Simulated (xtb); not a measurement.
**Run report: CoH$_{6}$O$_{3}$F$_{3}$, geometry relaxation (part 2 of 3)**

CoH$_{6}$O$_{3}$F$_{3}$ (fac-CoF3(H2O)3); GFN2-xTB, ALPB solvent thf (xtb 6.7.1). The geometry was optimised with GFN2-xTB.

Geometry of the input (Å):
```
Co 0.2213  0.2228  0.2145
F  -0.0315  0.2268  1.9562
O  0.4419  0.1508  -1.8329
H  1.3787  -0.0678  -1.9347
H  0.3672  1.0820  -2.0843
F  1.9607  -0.0437  0.1824
O  -1.8256  0.4584  0.1863
H  -1.9258  1.3920  -0.0461
H  -2.0549  0.4019  1.1244
F  0.1963  1.9581  -0.0784
O  0.1832  -1.8197  0.4822
H  -0.0294  -1.9044  1.4220
H  1.1180  -2.0572  0.4085
```

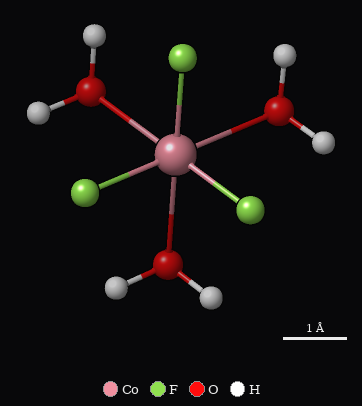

The starting structure (ball-and-stick view, seen at a tilt). Sticks mark near contacts.

Log, continued:
```
 iter      E             dE          RMSdq      gap      omega  full diag
   1    -33.4118304 -0.334118E+02  0.232E-01    1.90       0.0  T
   2    -33.4118489 -0.184372E-04  0.140E-01    1.91       1.0  T
   3    -33.4118517 -0.281826E-05  0.209E-02    1.91       1.3  T
   4    -33.4118518 -0.703047E-07  0.951E-03    1.91       2.9  T
   5    -33.4118518 -0.135706E-07  0.624E-04    1.91      44.5  T
   6    -33.4118518 -0.127095E-09  0.974E-05    1.91     284.8  T
     SCC iter.                  ...        0 min,  0.004 sec
     gradient                   ...        0 min,  0.005 sec
 * total energy  :   -33.3158113 Eh     change       -0.2932090E-02 Eh
   gradient norm :     0.0150597 Eh/α   predicted    -0.2526110E-02 ( -13.85%)
   displ. norm   :     0.2023569 α      lambda       -0.9705074E-03
   maximum displ.:     0.1756487 α      in ANC's #5, #10, #21, ...

........................................................................
.............................. CYCLE    3 ..............................
........................................................................

 iter      E             dE          RMSdq      gap      omega  full diag
   1    -33.4114390 -0.334114E+02  0.104E-01    1.91       0.0  T
   2    -33.4114462 -0.723242E-05  0.650E-02    1.91       1.0  T
   3    -33.4114470 -0.817011E-06  0.155E-02    1.92       1.8  T
   4    -33.4114471 -0.361150E-07  0.487E-03    1.92       5.7  T
   5    -33.4114471 -0.439257E-08  0.550E-04    1.92      50.5  T
   6    -33.4114471 -0.506063E-09  0.150E-04    1.92     185.0  T
     SCC iter.                  ...        0 min,  0.004 sec
     gradient                   ...        0 min,  0.004 sec
 * total energy  :   -33.3164182 Eh     change       -0.6069177E-03 Eh
   gradient norm :     0.0146962 Eh/α   predicted    -0.5051231E-03 ( -16.77%)
   displ. norm   :     0.1060220 α      lambda       -0.3922882E-03
   maximum displ.:     0.0994772 α      in ANC's #5, #21, #28, ...

........................................................................
.............................. CYCLE    4 ..............................
........................................................................

 iter      E             dE          RMSdq      gap      omega  full diag
   1    -33.4142195 -0.334142E+02  0.430E-02    1.93       0.0  T
   2    -33.4142217 -0.216064E-05  0.289E-02    1.93       1.0  T
   3    -33.4142220 -0.343876E-06  0.982E-03    1.93       2.8  T
   4    -33.4142220 -0.165891E-07  0.250E-03    1.93      11.1  T
   5    -33.4142220 -0.343280E-08  0.559E-04    1.93      49.6  T
   6    -33.4142220 -0.385818E-09  0.977E-05    1.93     283.8  T
     SCC iter.                  ...        0 min,  0.004 sec
     gradient                   ...        0 min,  0.004 sec
 * total energy  :   -33.3166970 Eh     change       -0.2787698E-03 Eh
   gradient norm :     0.0070607 Eh/α   predicted    -0.1983491E-03 ( -28.85%)
   displ. norm   :     0.0987973 α      lambda       -0.2199264E-03
   maximum displ.:     0.0831869 α      in ANC's #5, #18, #10, ...

........................................................................
.............................. CYCLE    5 ..............................
........................................................................

 iter      E             dE          RMSdq      gap      omega  full diag
   1    -33.4160309 -0.334160E+02  0.474E-02    1.95       0.0  T
   2    -33.4160342 -0.331917E-05  0.276E-02    1.95       1.0  T
   3    -33.4160344 -0.215391E-06  0.111E-02    1.95       2.5  T
   4    -33.4160345 -0.221214E-07  0.238E-03    1.95      11.6  T
   5    -33.4160345 -0.192188E-08  0.507E-04    1.95      54.7  T
   6    -33.4160345 -0.277431E-09  0.748E-05    1.95     370.7  T
     SCC iter.                  ...        0 min,  0.006 sec
     gradient                   ...        0 min,  0.007 sec
 * total energy  :   -33.3168353 Eh     change       -0.1382673E-03 Eh
   gradient norm :     0.0023191 Eh/α   predicted    -0.1110369E-03 ( -19.69%)
   displ. norm   :     0.0321109 α      lambda       -0.3631023E-04
   maximum displ.:     0.0194268 α      in ANC's #5, #18, #10, ...

........................................................................
.............................. CYCLE    6 ..............................
........................................................................

 iter      E             dE          RMSdq      gap      omega  full diag
   1    -33.4163059 -0.334163E+02  0.219E-02    1.96       0.0  T
   2    -33.4163064 -0.516631E-06  0.119E-02    1.96       2.3  T
   3    -33.4163064 -0.167692E-07  0.385E-03    1.96       7.2  T
   4    -33.4163064 -0.171514E-08  0.725E-04    1.96      38.3  T
   5    -33.4163064 -0.109672E-09  0.911E-05    1.96     304.6  T
     SCC iter.                  ...        0 min,  0.005 sec
     gradient                   ...        0 min,  0.007 sec
 * total energy  :   -33.3168568 Eh     change       -0.2157777E-04 Eh
   gradient norm :     0.0009163 Eh/α   predicted    -0.1817309E-04 ( -15.78%)
   displ. norm   :     0.0089122 α      lambda       -0.3813371E-05
   maximum displ.:     0.0062338 α      in ANC's #18, #24, #5, ...

........................................................................
.............................. CYCLE    7 ..............................
........................................................................

 iter      E             dE          RMSdq      gap      omega  full diag
   1    -33.4162930 -0.334163E+02  0.716E-03    1.96       0.0  T
   2    -33.4162930 -0.335745E-07  0.416E-03    1.96       6.7  T
   3    -33.4162930 -0.196487E-08  0.869E-04    1.96      31.9  T
   4    -33.4162930 -0.585899E-09  0.143E-04    1.96     193.7  T
     SCC iter.                  ...        0 min,  0.005 sec
     gradient                   ...        0 min,  0.005 sec
 * total energy  :   -33.3168594 Eh     change       -0.2600825E-05 Eh
   gradient norm :     0.0002549 Eh/α   predicted    -0.1906487E-05 ( -26.70%)
   displ. norm   :     0.0052047 α      lambda       -0.6271164E-06
   maximum displ.:     0.0041793 α      in ANC's #10, #18, #21, ...

   *** GEOMETRY OPTIMIZATION CONVERGED AFTER 7 ITERATIONS ***

------------------------------------------------------------------------
 total energy gain   :        -0.0039802 Eh       -2.4976 kcal/mol
 total RMSD          :         0.2016670 a0        0.1067 Å
 total power (kW/mol):        -1.4928680 (step)  -92.4948 (real)
------------------------------------------------------------------------

 ANCopt (total)                0 d,  0 h,  0 min,  0.113 sec
 optimizer setup                ...        0 min,  0.000 sec (  0.063%)
 model hessian                  ...        0 min,  0.003 sec (  2.512%)
 ANC generation                 ...        0 min,  0.000 sec (  0.284%)
 coordinate transformation      ...        0 min,  0.000 sec (  0.093%)
 single point calculation       ...        0 min,  0.106 sec ( 93.479%)
 optimization log               ...        0 min,  0.001 sec (  0.644%)
 hessian update                 ...        0 min,  0.000 sec (  0.289%)
 rational function              ...        0 min,  0.001 sec (  1.185%)

================
 final structure:
================
13
 xtb: 6.7.1
Co           0.26943569846598        0.27154308184708        0.26126948305180
F            0.05889830421432        0.31473020990094        2.01935722834125
O            0.43314799896245        0.15304870317292       -1.75798181766516
H            1.32698306172278       -0.12923937029598       -2.00137145746309
H            0.31000959773780        1.02926550931606       -2.15153576108689
F            2.02639427399490        0.04771096681865        0.26735637791243
O           -1.75075855329837        0.44916809902304        0.18679215115750
H           -1.99404672772398        1.34004844415450       -0.10462461167944
H           -2.12414393342210        0.34375786490137        1.07403892392987
F            0.28369010674861        2.02473852201493        0.00996920358941
O            0.18395351508024       -1.74503542140645        0.47181814279965
H           -0.08932564400160       -1.97272666627940        1.37255973482187
H            1.06576230151896       -2.12699994316762        0.35232240229083

 Bond Distances (Angstroems)
 ---------------------------
Co1-F2=1.7712        Co1-O3=2.0293        Co1-F6=1.7712        Co1-O7=2.0294        Co1-F10=1.7712       Co1-O11=2.0293
F2-Co1=1.7712        O3-Co1=2.0293        O3-H4=0.9684         O3-H5=0.9684         H4-O3=0.9684         H5-O3=0.9684
F6-Co1=1.7712        O7-Co1=2.0294        O7-H8=0.9684         O7-H9=0.9684         H8-O7=0.9684         H9-O7=0.9684
F10-Co1=1.7712       O11-Co1=2.0293       O11-H12=0.9684       O11-H13=0.9684       H12-O11=0.9684       H13-O11=0.9684
 O  H  Rav=0.9684 sigma=0.0000  Rmin=0.9684  Rmax=0.9684     6
 Co O  Rav=2.0293 sigma=0.0000  Rmin=2.0293  Rmax=2.0294     3
 Co F  Rav=1.7712 sigma=0.0000  Rmin=1.7712  Rmax=1.7712     3

 selected bond angles (degree)
 --------------------
O3-Co1-F2=177.07               F6-Co1-F2= 96.75               F6-Co1-O3= 85.18               O7-Co1-F2= 85.18
O7-Co1-O3= 92.80               O7-Co1-F6=177.06               F10-Co1-F2= 96.76              F10-Co1-O3= 85.18
F10-Co1-F6= 96.75              F10-Co1-O7= 85.19              O11-Co1-F2= 85.20              O11-Co1-O3= 92.79
O11-Co1-F6= 85.17              O11-Co1-O7= 92.80              O11-Co1-F10=177.06             H4-O3-Co1=109.97
H5-O3-Co1=109.96               H5-O3-H4=106.20                H8-O7-Co1=109.98               H9-O7-Co1=109.92
H9-O7-H8=106.20

 selected dihedral angles (degree)
 ---------------------------------
H4-O3-Co1-F2=238.43           H4-O3-Co1-F6=  9.81           H4-O3-Co1-O7=191.95           H4-O3-Co1-F10=107.02
H4-O3-Co1-O11=284.90          H5-O3-Co1-F2=121.84           H5-O3-Co1-F6=253.21           H5-O3-Co1-O7= 75.35
H5-O3-Co1-F10=350.42          H5-O3-Co1-O11=168.30          H8-O7-Co1-F2=107.08           H8-O7-Co1-O3=284.95
H8-O7-Co1-F6=238.32           H8-O7-Co1-F10=  9.87          H8-O7-Co1-O11=192.02          H9-O7-Co1-F2=350.50
H9-O7-Co1-O3=168.37           H9-O7-Co1-F6=121.74           H9-O7-Co1-F10=253.29          H9-O7-Co1-O11= 75.44

 CMA Distance (Angstroems)
 ---------------------------
R(CMA):  2.2852
           -------------------------------------------------
          |                Final Singlepoint                |
           -------------------------------------------------

          ...................................................
          :                      SETUP                      :
          :.................................................:
          :  # basis functions                  40          :
          :  # atomic orbitals                  39          :
          :  # shells                           21          :
          :  # electrons                        54          :
          :  max. iterations                   250          :
          :  Hamiltonian                  GFN2-xTB          :
          :  restarted?                      false          :
          :  GBSA solvation                   true          :
          :  PC potential                    false          :
          :  electronic temp.          300.0000000     K    :
          :  accuracy                    1.0000000          :
          :  -> integral cutoff          0.2500000E+02      :
          :  -> integral neglect         0.1000000E-07      :
          :  -> SCF convergence          0.1000000E-05 Eh   :
          :  -> wf. convergence          0.1000000E-03 e    :
          :  Broyden damping             0.4000000          :
          :  net charge                          0          :
          :  unpaired electrons                  0          :
          ...................................................

 iter      E             dE          RMSdq      gap      omega  full diag
   1    -33.4162930 -0.334163E+02  0.636E-05    1.96       0.0  T
   2    -33.4162930 -0.476064E-12  0.381E-05    1.96     727.8  T
   3    -33.4162930 -0.191847E-12  0.328E-06    1.96    8457.1  T

   *** convergence criteria satisfied after 3 iterations ***

         #    Occupation            Energy/Eh            Energy/eV
      -------------------------------------------------------------
         1        2.0000           -0.7575577             -20.6142
       ...           ...                  ...                  ...
        21        2.0000           -0.4365231             -11.8784
        22        2.0000           -0.4311235             -11.7315
        23        2.0000           -0.4306733             -11.7192
        24        2.0000           -0.4306730             -11.7192
        25        2.0000           -0.3539236              -9.6308
        26        2.0000           -0.3539203              -9.6307
        27        2.0000           -0.3524807              -9.5915 (HOMO)
        28                         -0.2805970              -7.6354 (LUMO)
        29                         -0.2805964              -7.6354
        30                         -0.0137029              -0.3729
        31                          0.0733094               1.9949
        32                          0.0733351               1.9955
       ...                                ...                  ...
        39                          1.2535190              34.1100
      -------------------------------------------------------------
                  HL-Gap            0.0718837 Eh            1.9561 eV
             Fermi-level           -0.3165388 Eh           -8.6135 eV
```

Cost: the xtb run behind this (13 atoms in its input) took 0.2 s of wall time on one thread of Intel Xeon at 2.5 GHz (Skylake/Cascade Lake). Command: `xtb start.xyz --opt --alpb thf -I xcontrol --gfn2 > xtb.out`. The host was shared, so the time is rough.
